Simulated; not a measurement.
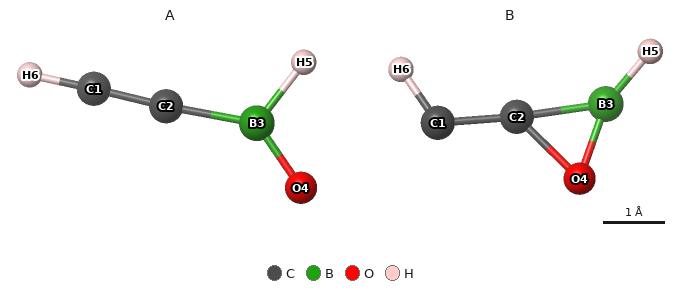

Two geometries of C$_{2}$H$_{2}$BO (multiplicity 2), drawn at one scale. One is the start of a relaxation, the other its converged end. A ball-and-stick model, seen face on.

Level of theory: UKS PBE-D4/def2-SVP. (force threshold 0.03 eV/Å; at most 250 steps)

Which geometry has the lower energy?

Structure A is the relaxed one. Over 17 accepted moves (18 points after the start) the energy falls by 1.465 eV. Largest force component: 1.7 eV/Å at the start, 0.013 eV/Å at the end. The line search rejected the trial step at point 8 of the run, counted from 0. O4 moves most after the best rigid fit: 1.02 Å. By element the largest moves are O 1.02 Å, C 0.58 Å, H 0.52 Å, B 0.39 Å. Near-neighbour distances that change, for instance: C2–O4 1.465 → 2.602 Å, B3–H5 1.150 → 1.268 Å, C1–C2 1.309 → 1.228 Å, B3–O4 1.335 → 1.293 Å. Bond angles that change, for instance: C2–B3–O4 62.3° → 135.0°, C2–C1–H6 119.2° → 178.7°, O4–B3–H5 150.1° → 108.1°. Cost: 26 s on 2 threads of Arm Neoverse V1 (shared host).
